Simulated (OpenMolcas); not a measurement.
## Excited-state calculation, with input and output: CH$_{7}$BSi$_{2}$ (part 1 of 4)

CH$_{7}$BSi$_{2}$, computed with RASPT2/6-31G* (OpenMolcas 26.06).

The geometry comes from this level: PBE0-D4/def2-TZVP.

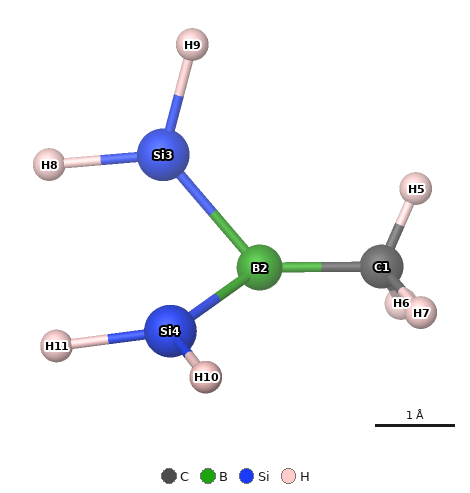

Fig. 1: The structure (ball-and-stick view, seen at a tilt; atoms are numbered from 1 in the order of the input). Bond lengths as drawn: B–C 1.57 Å, B–Si 1.91 Å, C–H 1.09 to 1.10 Å and H–Si 1.48 to 1.49 Å.

## Summary

- outcome: converged
- total energy: −644.760327 hartree
- CASSCF energy: −644.377501 hartree
- basis functions: 82
- hardware: 1 thread of Intel Xeon @ 2.50GHz (Skylake/Cascade Lake), 176 GiB of memory available, shared host
- wall time: 15 s
- peak memory: 0.085 GiB

## Input file
```
>>> EXPORT MOLCAS_PRINT=2

&gateway
 coord
 11
 angstrom
 C       -0.263900       1.793500       0.099500
 B       -0.450600       0.243000      -0.016600
 Si       0.018800      -1.148600       1.199400
 Si       0.210300      -0.982900      -1.318800
 H        0.165600       2.121800       1.048800
 H       -1.271300       2.229100       0.051100
 H        0.301000       2.238000      -0.723000
 H       -0.479200      -2.541300       1.107000
 H        0.876900      -0.975400       2.403900
 H        1.239000      -0.662800      -2.346600
 H       -0.281200      -2.371200      -1.484200
 basis=6-31G*
 group=NoSym
 ricd

&seward

&rasscf
 fileorb=$CurrDir/step2.RasOrb
 spin=1
 nactel=6 3 0
 inactive=20
 ras1=2
 ras2=3
 ciroot=5 5 1
 orblisting=Nothing
 orbappear=Compact

&caspt2
 multistate=all
 nomultistate
```

Run as:
```bash
export MOLCAS_MEM=1860
pymolcas step10.inp > step10.log
```

## The program's output
```
--- Start Module: gateway ---

                                              &GATEWAY

                       available to each process: 1.9 GB of memory, 1 thread

++    Symmetry information:
      ---------------------

                    Character Table for C1

                             E
                    a        1  x, y, xy, Rz, z, xz, Ry, yz, Rx, I
--

++    Basis set information:
      ----------------------

      Basis set label: C.6-31G**....

      Electronic valence basis set:
      ------------------
      Associated Effective Charge   6.000000 au
      Associated Actual Charge      6.000000 au
      Nuclear Model: Point charge

      Shell  nPrim  nBasis  Cartesian Spherical Contaminant
         s      10       3        X
         p       4       2        X
         d       1       1        X

      Basis set label: B.6-31G**....

      Electronic valence basis set:
      ------------------
      Associated Effective Charge   5.000000 au
      Associated Actual Charge      5.000000 au
      Nuclear Model: Point charge

      Shell  nPrim  nBasis  Cartesian Spherical Contaminant
         s      10       3        X
         p       4       2        X
         d       1       1        X

      Basis set label: SI.6-31G**....

      Electronic valence basis set:
      ------------------
      Associated Effective Charge  14.000000 au
      Associated Actual Charge     14.000000 au
      Nuclear Model: Point charge

      Shell  nPrim  nBasis  Cartesian Spherical Contaminant
         s      16       4        X
         p      10       3        X
         d       1       1        X

      Basis set label: H.6-31G....

      Electronic valence basis set:
      ------------------
      Associated Effective Charge   1.000000 au
      Associated Actual Charge      1.000000 au
      Nuclear Model: Point charge

      Shell  nPrim  nBasis  Cartesian Spherical Contaminant
         s       4       2        X
--

++    Molecular structure info:
      -------------------------

                    ************************************************
                    **** Cartesian Coordinates / bohr, angstrom ****
                    ************************************************

     Center  Label                x              y              z                     x              y              z
        1      C1              -0.498699       3.389224       0.188028             -0.263900       1.793500       0.099500
        2      B2              -0.851511       0.459203      -0.031369             -0.450600       0.243000      -0.016600
        3      SI3              0.035527      -2.170539       2.266538              0.018800      -1.148600       1.199400
        4      SI4              0.397409      -1.857412      -2.492171              0.210300      -0.982900      -1.318800
        5      H5               0.312939       4.009621       1.981945              0.165600       2.121800       1.048800
        6      H6              -2.402409       4.212389       0.096565             -1.271300       2.229100       0.051100
        7      H7               0.568808       4.229207      -1.366272              0.301000       2.238000      -0.723000
        8      H8              -0.905557      -4.802361       2.091927             -0.479200      -2.541300       1.107000
        9      H9               1.657101      -1.843239       4.542713              0.876900      -0.975400       2.403900
       10      H10              2.341371      -1.252510      -4.434431              1.239000      -0.662800      -2.346600
       11      H11             -0.531391      -4.480919      -2.804732             -0.281200      -2.371200      -1.484200

                    ***************************************
                    *    InterNuclear Distances / bohr    *
                    ***************************************

               1 C1            2 B2            3 SI3           4 SI4           5 H5            6 H6
    1 C1       0.000000
    2 B2       2.959329        0.000000
    3 SI3      5.959578        3.603160        0.000000
    4 SI4      5.959334        3.603061        4.782710        0.000000
    5 H5       2.064409        4.244389        6.192926        7.378816        0.000000
    6 H6       2.076073        4.063010        7.168966        7.168194        3.311930        0.000000
    7 H7       2.064216        4.244078        7.378242        6.192250        3.365151        3.311843
    8 H8       8.419764        5.674096        2.800466        5.602178        8.896508        9.353488
    9 H9       7.140687        5.702333        2.813823        7.146790        6.528420        8.539231
   10 H10      7.139945        5.701878        7.145815        2.813764        8.542508        8.538061
   11 H11      8.420025        5.674400        5.601519        2.800563        9.783375        9.353706

               7 H7            8 H8            9 H9           10 H10          11 H11
    7 H7       0.000000
    8 H8       9.782746        0.000000
    9 H9       8.542545        4.618438        0.000000
   10 H10      6.527236        8.107856        9.022544        0.000000
   11 H11      8.896398        4.921442        8.107514        4.618582        0.000000

                    *******************************************
                    *    InterNuclear Distances / angstrom    *
                    *******************************************

               1 C1            2 B2            3 SI3           4 SI4           5 H5            6 H6
    1 C1       0.000000
    2 B2       1.566010        0.000000
    3 SI3      3.153673        1.906710        0.000000
    4 SI4      3.153544        1.906658        2.530901        0.000000
    5 H5       1.092438        2.246034        3.277155        3.904701        0.000000
    6 H6       1.098610        2.150052        3.793654        3.793245        1.752598        0.000000
    7 H7       1.092336        2.245869        3.904397        3.276797        1.780761        1.752552
    8 H8       4.455547        3.002602        1.481943        2.964545        4.707829        4.949653
    9 H9       3.778689        3.017545        1.489011        3.781918        3.454691        4.518767
   10 H10      3.778296        3.017304        3.781403        1.488980        4.520501        4.518148
   11 H11      4.455685        3.002763        2.964196        1.481994        5.177139        4.949768

               7 H7            8 H8            9 H9           10 H10          11 H11
    7 H7       0.000000
    8 H8       5.176806        0.000000
    9 H9       4.520520        2.443972        0.000000
   10 H10      3.454065        4.290493        4.774525        0.000000
   11 H11      4.707771        2.604315        4.290312        2.444048        0.000000

                    **************************************
                    *    Valence Bond Angles / degree    *
                    **************************************
                          Atom centers                 Phi
                      2 B2       1 C1       5 H5       114.13
                      2 B2       1 C1       6 H6       106.26
                      2 B2       1 C1       7 H7       114.12
                      5 H5       1 C1       6 H6       106.24
                      5 H5       1 C1       7 H7       109.19
                      6 H6       1 C1       7 H7       106.24
                      8 H8       3 SI3      9 H9       110.70
                     10 H10      4 SI4     11 H11      110.70
--

            Nuclear Potential Energy            181.47642839 au

--- Stop Module: gateway /rc=_RC_ALL_IS_WELL_ ---

--- Start Module: seward ---

                                              &SEWARD

                       available to each process: 1.9 GB of memory, 1 thread

               SEWARD will generate:
                  Multipole Moment integrals up to order  2
                  Kinetic Energy integrals
                  Nuclear Attraction integrals (point charge)
                  One-Electron Hamiltonian integrals
                  Velocity integrals
                  Orbital angular momentum around ( -0.0255  -0.7776  -0.0499 )
                  Velocity quadrupole around ( -0.0255  -0.7776  -0.0499 )
                  RI decomposed two-electron repulsion integrals stored Cholesky style
                   - acCD auxiliary basis
                   - CD Threshold:   1.00E-04

                   Integrals are discarded if absolute value <: 1.00E-14
                   Integral cutoff threshold is set to       <: 1.00E-16

            Nuclear Potential Energy            181.47642839 au

      Basis set specifications :
      Symmetry species         a
      Basis functions           82

--- Stop Module: seward /rc=_RC_ALL_IS_WELL_ ---
--- Module seward spent 1 second ---

--- Start Module: rasscf ---

                                              &RASSCF

                       available to each process: 1.9 GB of memory, 1 thread

      Header of the ONEINT file:
      --------------------------

      OrdInt status: non-squared

      Cartesian coordinates in angstrom:
      -----------------------------------------------------
      No.  Label        X            Y            Z
      -----------------------------------------------------
       1   C1        -0.26390000   1.79350000   0.09950000
       2   B2        -0.45060000   0.24300000  -0.01660000
       3   SI3        0.01880000  -1.14860000   1.19940000
       4   SI4        0.21030000  -0.98290000  -1.31880000
       5   H5         0.16560000   2.12180000   1.04880000
       6   H6        -1.27130000   2.22910000   0.05110000
       7   H7         0.30100000   2.23800000  -0.72300000
       8   H8        -0.47920000  -2.54130000   1.10700000
       9   H9         0.87690000  -0.97540000   2.40390000
      10   H10        1.23900000  -0.66280000  -2.34660000
      11   H11       -0.28120000  -2.37120000  -1.48420000
      -----------------------------------------------------
      Nuclear repulsion energy =  181.47642839

++    Wave function specifications:
      -----------------------------

      Number of closed shell electrons          40
      Number of electrons in active shells       6
      Max number of holes in RAS1 space          3
      Max nr of electrons in RAS3 space          0
      Number of inactive orbitals               20
      Number of active orbitals                  5
      Number of secondary orbitals              57
      Spin quantum number                      0.0
      State symmetry                             1
--

++    Orbital specifications:
      -----------------------

      Symmetry species                           1
                                                 a
      Frozen orbitals                            0
      Inactive orbitals                         20
      Active orbitals                            5
      RAS1 orbitals                              2
      RAS2 orbitals                              3
      RAS3 orbitals                              0
      Secondary orbitals                        57
      Deleted orbitals                           0
      Number of basis functions                 82
--

++    CI expansion specifications:
      ----------------------------

      Number of CSFs                            49
      Number of spin combinations               54
      Number of determinants                    99
      Number of root(s) required                 5
      Root chosen for geometry opt.              5
      CI roots used                              1     2     3     4     5
      weights                                0.200 0.200 0.200 0.200 0.200
      highest root included in the CI            5
      max. size of the explicit Hamiltonian     49
--

++    Optimization specifications:
      ----------------------------

      RASSCF algorithm: LK RI/DF
      Maximum number of macro iterations       200
      Maximum number of SX iterations          100
      Threshold for RASSCF energy            1.000E-08
      Threshold for max MO rotation          1.000E-01
      Threshold for max BLB element          1.000E-04
      Level shift parameter                  5.000E-01
      Make Quasi-Newton update
--

      The MO-coefficients are taken from the file:
      step2.RasOrb
      Title: RASSCF average (pseudo-natural) orbitals

      Total molecular charge    0.00

      ************************************************************************************************************************
      *                                            Wave function control section                                             *
      ************************************************************************************************************************

                                         RASSCF iterations: Energy and convergence statistics
                                         ----------------------------------------------------

          iter iter root      energy       change     param      element    value   shift minimum  type update hh:mm:ss
 Nr of preliminary CI iterations:   1
        1   1    4    0  -644.22416073    0.00E+00  -7.34E-05   22  24 1 -1.78E-05   0.48   0.00    SX    NO    0:00:00
        2   1    4    0  -644.22416074   -1.29E-09  -5.09E-05   22  24 1 -1.78E-05   0.48   0.00    SX    NO    0:00:00
        3   1    4    0  -644.22416074   -1.08E-09  -3.58E-05   22  24 1 -1.78E-05   0.48   0.00    SX    NO    0:00:00
        4   1    4    0  -644.22416074   -9.62E-10  -2.56E-05   22  24 1 -1.77E-05   0.48   0.00    SX    NO    0:00:00
      Convergence after  4 iterations
        5   1    4    0  -644.22416074   -9.09E-10  -2.56E-05   22  24 1 -1.77E-05   0.48   0.00    SX    NO    0:00:00

      ************************************************************************************************************************
                                                      Wave function printout:
                       occupation of active orbitals, and spin coupling of open shells (u,d: Spin up or down)
      ************************************************************************************************************************

      Note: transformation to natural orbitals
      has been made, which may change the order of the CSFs.

      printout of CI-coefficients larger than  0.05 for root  1
      energy=    -644.377501
      conf/sym  11111     Coeff  Weight
             1  22200  -0.97881 0.95808
             3  22u0d   0.05116 0.00262
             4  2u2d0  -0.05628 0.00317
             8  22020   0.12038 0.01449
            10  22002   0.11013 0.01213
            12  2udud  -0.06718 0.00451

      printout of CI-coefficients larger than  0.05 for root  2
      energy=    -644.210513
      conf/sym  11111     Coeff  Weight
             2  22ud0  -0.36839 0.13571
             5  2u20d  -0.88843 0.78932
             9  220ud  -0.16637 0.02768
            11  2ud20  -0.11280 0.01272
            13  2ud02   0.12263 0.01504
            29  2u02d   0.10397 0.01081

      printout of CI-coefficients larger than  0.05 for root  3
      energy=    -644.204078
      conf/sym  11111     Coeff  Weight
             3  22u0d  -0.73326 0.53767
             4  2u2d0  -0.52824 0.27904
             7  u220d   0.07378 0.00544
             8  22020  -0.19557 0.03825
            10  22002   0.27459 0.07540
            12  2udud  -0.21287 0.04531
            30  2u0d2  -0.09050 0.00819

      printout of CI-coefficients larger than  0.05 for root  4
      energy=    -644.171207
      conf/sym  11111     Coeff  Weight
             1  22200   0.06934 0.00481
             3  22u0d   0.53892 0.29044
             4  2u2d0  -0.76599 0.58674
            10  22002  -0.21549 0.04644
            12  2udud  -0.17020 0.02897
            21  ud2ud   0.05856 0.00343
            26  2uudd   0.12267 0.01505
            30  2u0d2  -0.11677 0.01364

      printout of CI-coefficients larger than  0.05 for root  5
      energy=    -644.157506
      conf/sym  11111     Coeff  Weight
             2  22ud0   0.85176 0.72549
             5  2u20d  -0.38901 0.15133
             6  u22d0   0.10272 0.01055
             9  220ud   0.29921 0.08953
            18  202ud  -0.06531 0.00426
            27  u2udd  -0.06270 0.00393
            29  2u02d   0.09212 0.00849

      Natural orbitals and occupation numbers for root  1
      sym 1:   1.997037   1.991972   1.937692   0.039485   0.033815

      Natural orbitals and occupation numbers for root  2
      sym 1:   1.990958   1.171663   1.755479   0.216829   0.865072

      Natural orbitals and occupation numbers for root  3
      sym 1:   1.993641   1.674244   1.254844   0.403440   0.673832

      Natural orbitals and occupation numbers for root  4
      sym 1:   1.987044   1.443968   1.540849   0.564444   0.463696

      Natural orbitals and occupation numbers for root  5
      sym 1:   1.995641   1.825633   1.124095   0.856625   0.198006
```
